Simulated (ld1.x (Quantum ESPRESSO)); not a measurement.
**A TM potential for Eu, from input to tests**

Aim: build the potential from the settings below, then test how well it stands in for the atom: other configurations, scattering, ghost states and the plane-wave cutoff that it needs.

Method: ld1.x (Quantum ESPRESSO) 7.5, PBE, scalar-relativistic.

### Step 1. The design

The settings as typed:

```
element                 : europium (Eu, Z = 63)
type                    : norm-conserving Troullier–Martins (Kleinman–Bylander form)
frozen core             : [Xe]
valence charge          : 9
reference configuration : 4f7 5d0 6s1 6p0 (charge +1)
partial waves           : 6s (bound): rc 3.55 bohr; 6p (bound, empty): rc 3.00 bohr; 4f (bound): rc 1.60 bohr; 5d (bound, empty): rc 2.10 bohr
local potential         : the d channel
core correction         : Bessel-smoothed model core inside 1.25 bohr
```

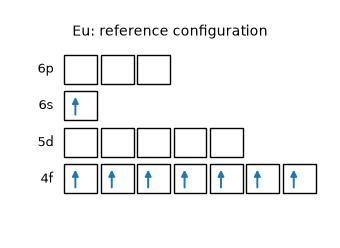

The outer shells as boxes. The arrows follow Hund's rule for the drawing; the calculation itself is spin-unpolarised.

An earlier all-electron run gives the scale for the radii.

All-electron outer shells of the reference configuration (PBE, scalar-relativistic, ld1.x):

| shell | level (eV) | outermost node (bohr) | outermost maximum (bohr) |
| --- | --- | --- | --- |
| 5s | -50.91 | 0.67 | 1.23 |
| 5p | -30.01 | 0.72 | 1.41 |
| 4f | -8.90 | – | 0.60 |
| 6s | -8.53 | 1.66 | 3.38 |
| 5d | -7.13 | 0.82 | 2.08 |
| 6p | -5.34 | 1.99 | 4.35 |

### Step 2. The generation run

The input, Eu.in:

```
 &input
   title='Eu', zed=63., rel=1, dft='PBE', iswitch=3,
   config='[Xe] 4f7 5d0 6s1 6p0',
   nld=4, rlderiv=3.85, eminld=-3.0, emaxld=5.0, deld=0.02
 /
 &inputp
   pseudotype=2, tm=.true., lloc=2,
   nlcc=.true., new_core_ps=.true., rcore=1.25,
   file_pseudopw='Eu.UPF', file_wfcaegen='ae.wfc', file_wfcncgen='nc.wfc', file_beta='beta', file_chi='chi'
 /
4
6S  1  0   1.00   0.00  3.55  3.55  0.0
6P  2  1   0.00   0.00  3.00  3.00  0.0
4F  4  3   7.00   0.00  1.60  1.60  0.0
5D  3  2   0.00   0.00  2.10  2.10  0.0
 &test
   configts(1)='4f7 5d0 6s1 6p0'
 /
```

Launch:

```console
$ ld1.x < Eu.in > Eu.out
```

What the program wrote to Eu.out (without the banner and most projector matrices):

```text
     Program LD1 v.7.5
     --------------------------- All-electron run ----------------------------

     Eu
     scalar relativistic calculation

     atomic number is 63.00
     dft =PBE   lsd =0 sic =0 latt =0  beta=0.20 tr2=1.0E-14
     Exchange-correlation= PBE
                           (   1   4   3   4   0   0   0)
     mesh =1261 r(mesh) = 100.16965 a.u. xmin = -7.00 dx = 0.01250
     1 Ry =  13.60569312 eV, c = 137.03599908

     n l     nl                  e(Ry)          e(Ha)          e(eV)
     1 0     1S 1( 2.00)     -3555.6934     -1777.8467    -48377.6732
     2 0     2S 1( 2.00)      -584.2660      -292.1330     -7949.3441
     2 1     2P 1( 6.00)      -520.5740      -260.2870     -7082.7695
     3 0     3S 1( 2.00)      -128.9220       -64.4610     -1754.0727
     3 1     3P 1( 6.00)      -109.1039       -54.5519     -1484.4342
     4 0     4S 1( 2.00)       -25.9568       -12.9784      -353.1596
     4 1     4P 1( 6.00)       -19.4394        -9.7197      -264.4862
     3 2     3D 1(10.00)       -82.6242       -41.3121     -1124.1597
     5 0     5S 1( 2.00)        -3.7420        -1.8710       -50.9127
     5 1     5P 1( 6.00)        -2.2054        -1.1027       -30.0056
     4 2     4D 1(10.00)       -10.3633        -5.1816      -140.9997
     4 3     4F 1( 7.00)        -0.6542        -0.3271        -8.9007
     5 2     5D 1( 0.00)        -0.5238        -0.2619        -7.1273
     6 0     6S 1( 1.00)        -0.6267        -0.3133        -8.5266
     6 1     6P 1( 0.00)        -0.3924        -0.1962        -5.3393

     final scf error:  6.5E-15 reached in  32 iterations

     Etot =  -21687.692061 Ry,  -10843.846031 Ha, -295076.082731 eV

     Ekin =   23236.700710 Ry,   11618.350355 Ha,  316151.419050 eV
     Encl =  -52836.645580 Ry,  -26418.322790 Ha, -718879.185414 eV
     Eh   =    8395.978419 Ry,    4197.989210 Ha,  114233.105839 eV
     Exc  =    -483.725610 Ry,    -241.862805 Ha,   -6581.422206 eV

     normalization and overlap integrals

     s(1S/1S) =  1.000000  <r> =   0.0223  <r2> =    0.0007  r(max) =   0.0142
     s(2S/2S) =  1.000000  <r> =   0.0951  <r2> =    0.0107  r(max) =   0.0806
     s(2P/2P) =  1.000000  <r> =   0.0839  <r2> =    0.0086  r(max) =   0.0652
     s(3S/3S) =  1.000000  <r> =   0.2495  <r2> =    0.0711  r(max) =   0.2275
     s(3P/3P) =  1.000000  <r> =   0.2480  <r2> =    0.0713  r(max) =   0.2247
     s(4S/4S) =  1.000000  <r> =   0.5660  <r2> =    0.3616  r(max) =   0.5256
     s(4P/4P) =  1.000000  <r> =   0.5994  <r2> =    0.4087  r(max) =   0.5526
     s(3D/3D) =  1.000000  <r> =   0.2259  <r2> =    0.0600  r(max) =   0.1839
     s(5S/5S) =  1.000000  <r> =   1.3805  <r2> =    2.1454  r(max) =   1.2298
     s(5P/5P) =  1.000000  <r> =   1.6258  <r2> =    3.0065  r(max) =   1.4111
     s(4D/4D) =  1.000000  <r> =   0.6542  <r2> =    0.4968  r(max) =   0.5737
     s(4F/4F) =  1.000000  <r> =   0.9673  <r2> =    1.2921  r(max) =   0.5956
     s(5D/5D) =  1.000000  <r> =   2.8172  <r2> =    9.5393  r(max) =   2.0790
     s(6S/6S) =  1.000000  <r> =   3.8593  <r2> =   16.7496  r(max) =   3.3850
     s(6P/6P) =  1.000000  <r> =   4.9524  <r2> =   27.5811  r(max) =   4.3465

     ------------------------ End of All-electron run ------------------------

     --------------------- Generating NC pseudopotential ---------------------

      Generating local pot.: lloc=2, matching radius rcloc =   2.1000

      Computing core charge for nlcc:

       r > 1.26 : true rho core
      Core charge pseudized with two Bessel functions
      Integrated core pseudo-charge :  14.09

      Wfc   6S  rcut= 3.514  Using Troullier-Martins method

      Wfc   6P  rcut= 3.025  Using Troullier-Martins method

      Wfc   4F  rcut= 1.619  Using Troullier-Martins method

     ------------------- End of pseudopotential generation -------------------

     [... the all-electron block is printed once more ...]


     Computing logarithmic derivative in   3.85988
     Computing logarithmic derivative in   3.85988
     Computing the partial wave expansion
     R is outside the sphere for l=    0 j= 0.00
     R is outside the sphere for l=    1 j= 0.00
       no projector for channel:   2
     R is outside the sphere for l=    3 j= 0.00

     ---------------------- Testing the pseudopotential ----------------------

     Eu
     scalar relativistic calculation

     atomic number is 63.00   valence charge is  9.00
     dft =PBE   lsd =0 sic =0 latt =0  beta=0.20 tr2=1.0E-14
     mesh =1261 r(mesh) = 100.16965 xmin = -7.00 dx = 0.01250

     n l     nl             e AE (Ry)        e PS (Ry)    De AE-PS (Ry)
     4 3     4F   1( 7.00)       -0.65419       -0.65419       -0.00000
     3 2     5D   1( 0.00)       -0.52385       -0.52384       -0.00000
     1 0     6S   1( 1.00)       -0.62670       -0.62670        0.00000
     2 1     6P   1( 0.00)       -0.39243       -0.39243       -0.00000

     eps = 1.3E-15  iter =  6

     Etot =  -21687.692061 Ry,  -10843.846031 Ha, -295076.082731 eV
     Etotps =   -71.638867 Ry,     -35.819434 Ha,    -974.696446 eV

     Ekin =     155.420435 Ry,      77.710217 Ha,    2114.602739 eV
     Encl =    -121.444137 Ry,     -60.722068 Ha,   -1652.331654 eV
     Ehrt =      48.284182 Ry,      24.142091 Ha,     656.939762 eV
     Ecxc =     -35.256646 Ry,     -17.628323 Ha,    -479.691108 eV
     (Ecc =     -19.402537 Ry,      -9.701268 Ha,    -263.984961 eV)
     Epseu=    -118.642701 Ry,     -59.321351 Ha,   -1614.216186 eV

     ---------------------- End of pseudopotential test ----------------------
```

It took 3.6 s on 1 thread of Neoverse-V1, shared host. This counts the later configuration tests of the new file too.

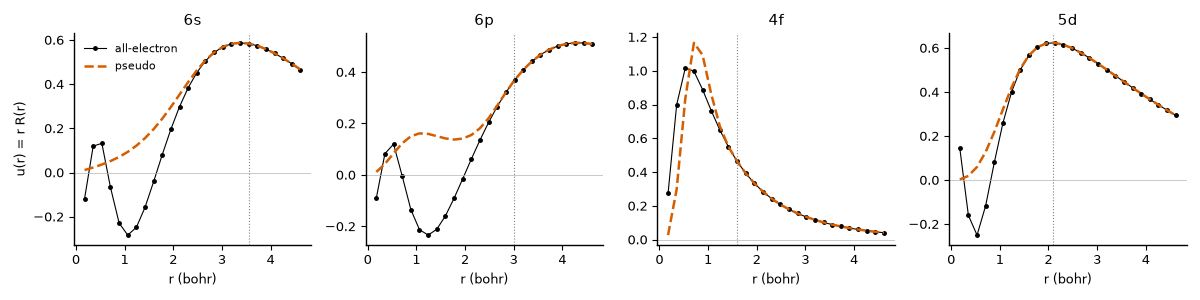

Bound waves of the atom and their pseudo partners (6s, 6p, 4f, 5d), with the matching radii dotted. The curves join 26 sampled radii, too few to resolve the innermost nodes.

### Step 3. Configuration tests

The input, Eu.test.in:

```
 &input
   title='Eu', zed=63., rel=1, dft='PBE', iswitch=2,
   config='[Xe] 4f7 5d0 6s1 6p0'
 /
 &test
   file_pseudo='Eu.UPF', nconf=8,
   configts(1)='4f7 5d0 6s1 6p0',
   configts(2)='4f7 5d0 6s2 6p0',
   configts(3)='4f7 5d0 6s0 6p0',
   configts(4)='4f6 5d0 6s0 6p0',
   configts(5)='4f6 5d1 6s2 6p0',
   configts(6)='4f6 5d0 6s2 6p0',
   configts(7)='4f7 5d0 6s0 6p2',
   configts(8)='4f7 5d0.5 6s1.5 6p0'
 /
```

Launch:

```console
$ ld1.x < Eu.test.in > Eu.test.out
```

Eu.test.out, the pseudopotential blocks, each with the warnings that came before it:

```text
     ---------------------- Testing the pseudopotential ----------------------

     Eu
     scalar relativistic calculation

     atomic number is 63.00   valence charge is  9.00
     dft =PBE   lsd =0 sic =0 latt =0  beta=0.20 tr2=1.0E-14
     mesh =1261 r(mesh) = 100.16965 xmin = -7.00 dx = 0.01250

     n l     nl             e AE (Ry)        e PS (Ry)    De AE-PS (Ry)
     4 3     4F   1( 7.00)       -0.65419       -0.65419       -0.00000
     3 2     5D   1( 0.00)       -0.52385       -0.52384       -0.00000
     1 0     6S   1( 1.00)       -0.62670       -0.62670        0.00000
     2 1     6P   1( 0.00)       -0.39243       -0.39243       -0.00000

     eps = 3.8E-15  iter =  7

     Etot =  -21687.692061 Ry,  -10843.846031 Ha, -295076.082731 eV
     Etotps =   -71.638867 Ry,     -35.819434 Ha,    -974.696441 eV

     Ekin =     155.420435 Ry,      77.710217 Ha,    2114.602742 eV
     Encl =    -121.444136 Ry,     -60.722068 Ha,   -1652.331652 eV
     Ehrt =      48.284182 Ry,      24.142091 Ha,     656.939761 eV
     Ecxc =     -35.256646 Ry,     -17.628323 Ha,    -479.691108 eV
     (Ecc =     -19.402537 Ry,      -9.701268 Ha,    -263.984961 eV)
     Epseu=    -118.642701 Ry,     -59.321351 Ha,   -1614.216184 eV

     ---------------------- End of pseudopotential test ----------------------

     Warning: n=2, l=1 expected 0 nodes, found 1
     ---------------------- Testing the pseudopotential ----------------------

     Eu
     [...]
     n l     nl             e AE (Ry)        e PS (Ry)    De AE-PS (Ry)
     4 3     4F   1( 7.00)       -0.19965       -0.20054        0.00089
     3 2     5D   1( 0.00)       -0.11443       -0.11362       -0.00081
     1 0     6S   1( 2.00)       -0.26626       -0.26575       -0.00050
     2 1     6P   1( 0.00)       -0.08792       -0.08792        0.00000

     eps = 4.5E-15  iter = 10

     Etot =  -21688.134426 Ry,  -10844.067213 Ha, -295082.101416 eV
     Etotps =   -72.080993 Ry,     -36.040496 Ha,    -980.711869 eV
     dEtot_ae =      -0.442365 Ry
     dEtot_ps =      -0.442126 Ry,   Delta E=      -0.000239 Ry

     [...]
     ---------------------- End of pseudopotential test ----------------------

     ---------------------- Testing the pseudopotential ----------------------

     Eu
     [...]
     n l     nl             e AE (Ry)        e PS (Ry)    De AE-PS (Ry)
     4 3     4F   1( 7.00)       -1.18690       -1.19021        0.00330
     3 2     5D   1( 0.00)       -1.00115       -1.00672        0.00556  !
     1 0     6S   1( 0.00)       -1.02646       -1.03104        0.00459
     2 1     6P   1( 0.00)       -0.72712       -0.72169       -0.00543  !

     eps = 9.4E-15  iter =  5

     Etot =  -21686.866256 Ry,  -10843.433128 Ha, -295064.847080 eV
     Etotps =   -70.811237 Ry,     -35.405619 Ha,    -963.435966 eV
     dEtot_ae =       0.825805 Ry
     dEtot_ps =       0.827630 Ry,   Delta E=      -0.001825 Ry

     [...]
     ---------------------- End of pseudopotential test ----------------------

     Warning: n=1, l=0 expected 0 nodes, found 1
     Warning: n=4, l=3 expected 0 nodes, found 1
     ---------------------- Testing the pseudopotential ----------------------

     Eu
     [...]
     n l     nl             e AE (Ry)        e PS (Ry)    De AE-PS (Ry)
     4 3     4F   1( 6.00)       -2.43265       -2.64551        0.21286  !
     3 2     5D   1( 0.00)       -1.80639       -1.88979        0.08341  !
     1 0     6S   1( 0.00)       -1.63452       -2.07655        0.44203  !
     2 1     6P   1( 0.00)       -1.24859       -1.24859        0.00000

     eps = 1.7E-15  iter =  7

     Etot =  -21685.072764 Ry,  -10842.536382 Ha, -295040.445375 eV
     Etotps =   -68.920220 Ry,     -34.460110 Ha,    -937.707366 eV
     dEtot_ae =       2.619297 Ry
     dEtot_ps =       2.718647 Ry,   Delta E=      -0.099349 Ry

     [...]
     ---------------------- End of pseudopotential test ----------------------

     ---------------------- Testing the pseudopotential ----------------------

     Eu
     [...]
     n l     nl             e AE (Ry)        e PS (Ry)    De AE-PS (Ry)
     4 3     4F   1( 6.00)       -0.61469       -0.74550        0.13082  !
     3 2     5D   1( 1.00)       -0.19396       -0.21822        0.02426  !
     1 0     6S   1( 2.00)       -0.29836       -0.29313       -0.00523  !
     2 1     6P   1( 0.00)       -0.09807       -0.09449       -0.00358

     eps = 7.3E-15  iter = 14

     Etot =  -21687.884905 Ry,  -10843.942453 Ha, -295078.706505 eV
     Etotps =   -71.782377 Ry,     -35.891188 Ha,    -976.648993 eV
     dEtot_ae =      -0.192844 Ry
     dEtot_ps =      -0.143510 Ry,   Delta E=      -0.049334 Ry

     [...]
     ---------------------- End of pseudopotential test ----------------------

     BEWARE! Errors in PS-KS equations
     Warning: n=3, l=2 expected 0 nodes, found 1
     ---------------------- Testing the pseudopotential ----------------------

     Eu
     [...]
     n l     nl             e AE (Ry)        e PS (Ry)    De AE-PS (Ry)
     4 3     4F   1( 6.00)       -1.24631       -1.70525        0.45894  !
     3 2     5D   1( 0.00)       -0.73132       -0.73132        0.00000
     1 0     6S   1( 2.00)       -0.74056       -0.74056        0.00000
     2 1     6P   1( 0.00)       -0.46603       -0.46603        0.00000

     eps = 5.2E-24  iter =  6

     Etot =  -21687.433824 Ry,  -10843.716912 Ha, -295072.569238 eV
     Etotps =   -31.115150 Ry,     -15.557575 Ha,    -423.343183 eV
     dEtot_ae =       0.258237 Ry
     dEtot_ps =      40.523717 Ry,   Delta E=     -40.265480 Ry

     [...]
     ---------------------- End of pseudopotential test ----------------------

     BEWARE! Errors in PS-KS equations
     ---------------------- Testing the pseudopotential ----------------------

     Eu
     [...]
     n l     nl             e AE (Ry)        e PS (Ry)    De AE-PS (Ry)
     4 3     4F   1( 7.00)       -0.38468       -0.20288       -0.18180  !
     3 2     5D   1( 0.00)       -0.25182       -0.25182        0.00000
     1 0     6S   1( 0.00)       -0.36517       -0.36517        0.00000
     2 1     6P   1( 2.00)       -0.16672       -0.16321       -0.00351

     eps = 2.3E-18  iter = 13

     Etot =  -21687.757352 Ry,  -10843.878676 Ha, -295076.971059 eV
     Etotps =   -21.149116 Ry,     -10.574558 Ha,    -287.748388 eV
     dEtot_ae =      -0.065291 Ry
     dEtot_ps =      50.489751 Ry,   Delta E=     -50.555042 Ry

     [...]
     ---------------------- End of pseudopotential test ----------------------

     ---------------------- Testing the pseudopotential ----------------------

     Eu
     [...]
     n l     nl             e AE (Ry)        e PS (Ry)    De AE-PS (Ry)
     4 3     4F   1( 7.00)       -0.15962       -0.15166       -0.00796  !
     3 2     5D   1( 0.50)       -0.09278       -0.09097       -0.00181
     1 0     6S   1( 1.50)       -0.25218       -0.25225        0.00007
     2 1     6P   1( 0.00)       -0.08195       -0.08195        0.00000

     eps = 5.9E-15  iter = 10

     Etot =  -21688.056553 Ry,  -10844.028277 Ha, -295081.041895 eV
     Etotps =   -72.002472 Ry,     -36.001236 Ha,    -979.643536 eV
     dEtot_ae =      -0.364492 Ry
     dEtot_ps =      -0.363605 Ry,   Delta E=      -0.000887 Ry

     [...]
     ---------------------- End of pseudopotential test ----------------------
```

2 tests gave no usable energy difference (4f6 5d0 6s2 6p0; 4f7 5d0 6s0 6p2).

Excitation and ionisation energies from 4f7 5d0 6s1 6p0, with the error of the potential. A star marks tests that logged a warning. The frozen-core shift comes from a second all-electron run, not shown, with the core orbitals held at their reference shape; it is that run's ΔE less the relaxed one.

```csv
valence configuration,charge,ΔE all-electron (eV),error AE − PS (meV),frozen-core shift (meV)
4f7 5d0 6s2 6p0 *,0,-6.019,-3.3,+3.0
4f7 5d0 6s0 6p0,+2,11.236,-25,n/a
4f6 5d0 6s0 6p0 *,+3,35.637,-1352,+1577
4f6 5d1 6s2 6p0,0,-2.624,-671,+511
4f7 5d0.5 6s1.5 6p0,0,-4.959,-12,+13
```

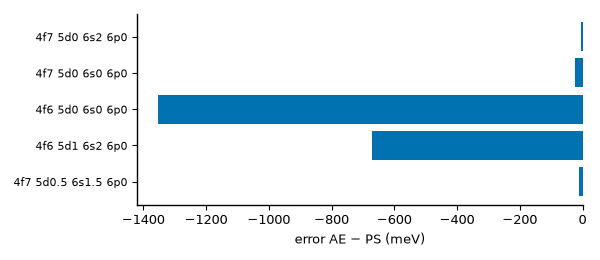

Error of the potential in each test configuration.

### Step 4. Logarithmic derivatives

Taken from the files of the generation run. The phase is arctan(r·u′/u) with u = r·R, unwrapped, with energies in Ry. A pole is an energy at which the radial function vanishes at the test radius. The pseudo phase is shifted by a multiple of π to meet the all-electron one at the reference energy. Levels narrower than the energy grid can be missing from the poles. The last column is the largest difference on the grid between −1 and +1 Ry.

```tsv
channel	radius (bohr)	reference (Ry)	poles AE	poles PS	window around the reference with phases within 0.05 rad (Ry)	largest difference near zero (rad)
s	3.86	-0.63	0.28, 4.47	-2.05, 0.25, 3.08	-2.0 to 1.1	0.024
p	3.86	-0.39	-2.18, 1.07	-0.45, 1.50	-0.4 to -0.3	3.105
d	3.86	-0.52	-0.27, 2.58	-0.27, 2.54	below 4.1	0.022
f	3.86	-0.65	-0.64, 1.59, 4.88	-0.64, 1.69	below 0.4	0.092
```

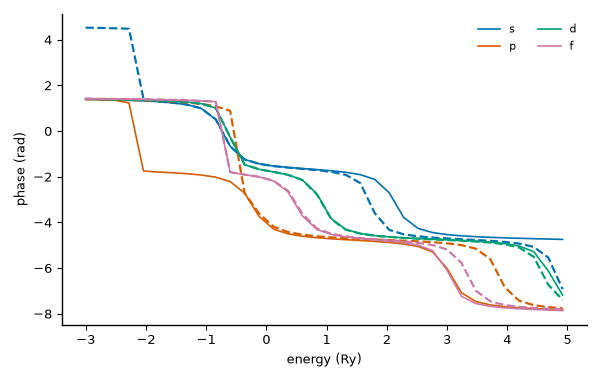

All-electron (solid) and pseudo (dashed) phases against energy.

### Step 5. Plane-wave convergence, by spherical Bessel functions

A separate test, outside the generator: the pseudo-atom's Hamiltonian at the reference potential is diagonalised in spherical Bessel functions j_l(qr) that vanish at 20 bohr, with q² up to the cutoff.

All-electron valence levels (Ry): 6s -0.6267, 6p -0.3924, 4f -0.6542, 5d -0.5239. The lowest levels of each channel (Ry) by cutoff; the last column sums, over occupied levels, occupation times the distance from the level at 400 Ry. A positive value at high cutoff is not a bound level.

```
cutoff (Ry)     s #1     s #2     p #1     p #2     f #1     d #1  Σ f·Δε (mRy)
          8  -1.9267  -0.6262  -0.3948  -0.1294  -0.0815  -0.4844        4009.1
         15  -2.0510  -0.6266  -0.4374  -0.3910  -0.0817  -0.5219        4007.5
         25  -2.0519  -0.6267  -0.4476  -0.3920  -0.0818  -0.5238        4007.2
         40  -2.0523  -0.6267  -0.4486  -0.3924  -0.0818  -0.5238        4006.7
         55  -2.0523  -0.6267  -0.4489  -0.3924  -0.0821  -0.5238        4005.0
         70  -2.0523  -0.6267  -0.4489  -0.3924  -0.0831  -0.5238        3997.7
        100  -2.0523  -0.6267  -0.4490  -0.3924  -0.5049  -0.5238        1045.4
        140  -2.0523  -0.6267  -0.4490  -0.3924  -0.6492  -0.5238          35.1
        160  -2.0523  -0.6267  -0.4490  -0.3924  -0.6537  -0.5238           3.8
        200  -2.0523  -0.6267  -0.4490  -0.3924  -0.6539  -0.5238           2.4
        230  -2.0523  -0.6267  -0.4490  -0.3924  -0.6541  -0.5238           1.0
        300  -2.0523  -0.6267  -0.4490  -0.3924  -0.6542  -0.5238           0.1
        400  -2.0523  -0.6267  -0.4490  -0.3924  -0.6542  -0.5238           0.0
```

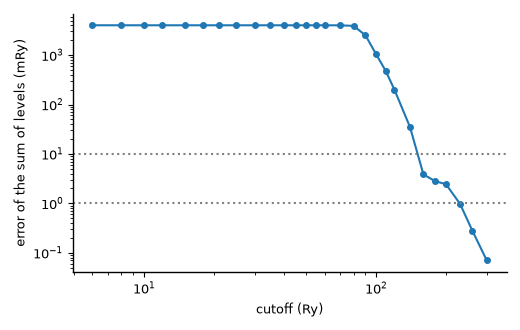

Occupation-weighted error of the valence levels against the cutoff; the dotted lines mark 10 and 1 mRy.

The sum stays within 10 mRy from 160 Ry and within 1 mRy from 230 Ry. The sum leaves out empty levels, which can need more. Ghost test: ghost states, bound below the all-electron valence or empty levels of the same l: s at -27.9 eV, p at -6.1 eV.

### Step 6. Outcome

| quantity | value |
| --- | --- |
| cutoffs for 10 and 1 mRy, occupied levels | 160 Ry and 230 Ry |
| bound ghosts | s at -27.92 eV, p at -6.11 eV |
| largest test error (AE − PS) | -1352 meV, for 4f6 5d0 6s0 6p0 (one of 4 tests with a warning) (2 tests unsolved) |
| largest phase difference near zero energy, channels read | 3.105 rad |

In words: It has a bound ghost (s, p), a state that the atom doesn't have, and that rules the file out. By total energies transferability is poor: the largest error is 1352 meV on 35.6 eV, for 4f6 5d0 6s0 6p0. Freezing the core accounts for most of it. Of the tests 2 gave no usable energy difference, which is a warning in itself. It counts as very hard, with 160 Ry needed at the looser tolerance. The slowest occupied level is 4f: taken alone it needs 160 Ry to come within 1 mRy, against 8 Ry for 6s. Of the channels read, p scatters worst near zero energy, by up to 3.11 rad. A step near π is an extra or missing state, not a misfit of shape. The pseudo curves have poles with no partner nearby in the atom's: s at -2.05 Ry, p at -0.45 Ry.
